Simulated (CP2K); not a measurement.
**SnH2O2 (SMILES [OH][Sn][OH]): PM3**

Aim: the vertical ionisation energy of SnH2O2 at PM3, from 2 runs. 

The results are computed with CP2K 2026.2.

5 further runs of the same task are left out: 3 that didn't finish, 2 set aside as unsound or not needed.

### 1 The system as given

SnH2O2: 5 atoms, total charge 0, spin state singlet. As SMILES, `[OH][Sn][OH]`. The shape is that of a PBE0-D4/def2-TZVP optimisation. This is one conformer, not always the lowest.

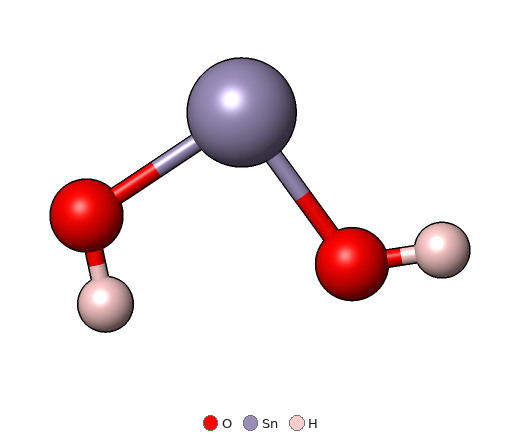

The structure, seen from a chosen angle (oxygen red, tin purple, hydrogen pink).

### 2 A single-point energy at PM3

molecule.xyz

```xyz
5

O     -0.984300     0.177800    -0.613800
Sn    -0.153700    -0.943900     0.800900
O      1.561800     0.002900     0.636100
H     -1.901200    -0.005600    -0.831400
H      1.527200     0.695100    -0.033300
```

mol.inp

```
&force_eval
 method Quickstep
 &dft
  # Quickstep
  &qs
   method PM3
   eps_default 1.0E-10
   &se
    &coulomb
     cutoff [angstrom] 50
     rc_range [angstrom] 0
    &end coulomb
    &exchange
     cutoff [angstrom] 50
     rc_range [angstrom] 0
    &end exchange
   &end se
  &end qs
  # isolated system
  &poisson
   periodic NONE
   poisson_solver ANALYTIC
  &end poisson
  &scf
   scf_guess ATOMIC
   eps_scf 1.0E-06
   max_scf 50
   &ot
    minimizer DIIS
    preconditioner FULL_ALL
   &end ot
   &outer_scf
    eps_scf 1.0E-06
    max_scf 10
   &end outer_scf
  &end scf
  # extra output
  &print
   &moments
    periodic F
    reference COM
    max_moment 1
   &end moments
   &mo_cubes
    nlumo 1
    nhomo -1
    write_cube F
   &end mo_cubes
   &hirshfeld OFF
   &end hirshfeld
  &end print
 &end dft
 # atoms, cell and kinds
 &subsys
  &cell
   abc 15.5 13.6 13.6
   periodic NONE
  &end cell
  &topology
   coord_file_name molecule.xyz
   coord_file_format XYZ
   &center_coordinates
   &end center_coordinates
  &end topology
 &end subsys
&end force_eval

&global
 project mol
 run_type ENERGY
 print_level MEDIUM
&end global
```

Command:

```console
$ OMP_NUM_THREADS=1 cp2k.psmp mol.inp > mol.out
```

Standard output, shortened:

```text
CP2K| version string:                                       CP2K version 2026.2
[...]
 GLOBAL| Method name                                                        CP2K
[...]
 GLOBAL| Run type                                                         ENERGY
[...]
                             - Atoms:                                          5
[...]
                             - Spherical basis functions:                     14
[...]
 Number of electrons:                                                         18
[...]
     1 OT DIIS     0.15E+00    0.0     0.34326079       -23.2679183449 -2.33E+01
[...]
    45 OT DIIS     0.15E+00    0.0     0.00000086       -25.7521923133 -1.65E-11
  *** SCF run converged in    45 steps ***
  Core-core repulsion energy [eV]:                            721.65827120572089
  Core Hamiltonian energy [eV]:                             -1174.91856081347214
  Two-electron integral energy [eV]:                         -494.98500115217428
  Electronic energy [eV]:                                   -1422.41106138955934
  Total energy [eV]:                                         -700.75279018383844
  Atomic reference energy [eV]:                               696.53387979770037
  Heat of formation [kcal/mol]:                               -97.29039246633241
[...]
 SE_DIPOLE| Moment [Debye]          2.12212625       1.27203636      -0.29849589
 SE_DIPOLE| Derivative [a.u.]       0.00000000       0.00000000       0.00000000
 *** WARNING in qs_scf_post_se.F:140 :: Printing of MO cube files not ***
 *** implemented for Semi-Empirical method.                           ***
 ENERGY| Total FORCE_EVAL ( QS ) energy [hartree]            -25.752192313254934
[...]
```

Wall time 0.6 s (1 thread of Arm Neoverse V1, shared host).

### 3 The doublet cation, same level

molecule.xyz is that of step 2.

calc.inp

```
&GLOBAL
  PROJECT calc
  RUN_TYPE ENERGY
  PRINT_LEVEL MEDIUM
&END GLOBAL
&FORCE_EVAL
  METHOD QS
  &DFT
    CHARGE 1
    MULTIPLICITY 2
    SPIN_POLARIZED T
    &QS
      METHOD PM3
      EPS_DEFAULT 1.0E-10
      &SE
        &COULOMB
          CUTOFF [angstrom] 50
          RC_RANGE [angstrom] 0
        &END COULOMB
        &EXCHANGE
          CUTOFF [angstrom] 50
          RC_RANGE [angstrom] 0
        &END EXCHANGE
      &END SE
    &END QS
    &POISSON
      PERIODIC NONE
      POISSON_SOLVER ANALYTIC
    &END POISSON
    &SCF
      SCF_GUESS ATOMIC
      EPS_SCF 1.0E-06
      MAX_SCF 50
      &OT
        MINIMIZER DIIS
        PRECONDITIONER FULL_ALL
      &END OT
      &OUTER_SCF
        EPS_SCF 1.0E-06
        MAX_SCF 10
      &END OUTER_SCF
    &END SCF
    ! extra output
    &PRINT
      &MOMENTS
        PERIODIC F
        REFERENCE COM
        MAX_MOMENT 1
      &END MOMENTS
      &MO_CUBES
        NLUMO 1
        NHOMO -1
        WRITE_CUBE F
      &END MO_CUBES
      &HIRSHFELD OFF
      &END HIRSHFELD
    &END PRINT
  &END DFT
  ! atoms, cell and kinds
  &SUBSYS
    &CELL
      ABC 15.5 13.6 13.6
      PERIODIC NONE
    &END CELL
    &TOPOLOGY
      COORD_FILE_NAME molecule.xyz
      COORD_FILE_FORMAT XYZ
      &CENTER_COORDINATES
      &END CENTER_COORDINATES
    &END TOPOLOGY
  &END SUBSYS
&END FORCE_EVAL
```

Command:

```console
$ OMP_NUM_THREADS=1 cp2k.psmp -i calc.inp > calc.out 2>&1
```

Standard output, shortened:

```text
CP2K| version string:                                       CP2K version 2026.2
[...]
 GLOBAL| Method name                                                        CP2K
[...]
 GLOBAL| Run type                                                         ENERGY
[...]
                             - Atoms:                                          5
[...]
                             - Spherical basis functions:                     14
[...]
 Number of electrons:                                                          9
[...]
     1 OT DIIS     0.15E+00    0.0     0.16255865       -23.0768510803 -2.31E+01
[...]
    48 OT DIIS     0.15E+00    0.0     0.00000097       -25.4150726299 -1.28E-10
  *** SCF run converged in    48 steps ***
  Core-core repulsion energy [eV]:                            721.65827120572089
  Core Hamiltonian energy [eV]:                             -1137.34099412504474
  Two-electron integral energy [eV]:                         -551.79314830820169
  Electronic energy [eV]:                                   -1413.23756827914553
  Total energy [eV]:                                         -691.57929707342475
  Atomic reference energy [eV]:                               696.53387979770037
  Heat of formation [kcal/mol]:                               114.25540095269248
[...]
 SE_DIPOLE| Moment [Debye]          3.00606360       2.49052882      -1.07433994
 SE_DIPOLE| Derivative [a.u.]       0.00000000       0.00000000       0.00000000
 *** WARNING in qs_scf_post_se.F:140 :: Printing of MO cube files not ***
 *** implemented for Semi-Empirical method.                           ***
 ENERGY| Total FORCE_EVAL ( QS ) energy [hartree]            -25.415072629861712
[...]
```

It took 0.99 s on 1 thread of Arm Neoverse V1, shared host.

### 4 Outcome

At PM3:

```
                                          quantity           value
                      singlet SnH2O2: total energy    -25.75219 Eh
                     singlet SnH2O2: dipole moment          2.49 D
                 singlet SnH2O2: heat of formation  -97.3 kcal/mol
                      doublet cation: total energy    -25.41507 Eh
                 doublet cation: heat of formation  114.3 kcal/mol
vertical ionisation energy (to the doublet cation)        9.173 eV
```

**Reading.** The vertical ionisation energy comes to 9.17 eV (885 kJ/mol).
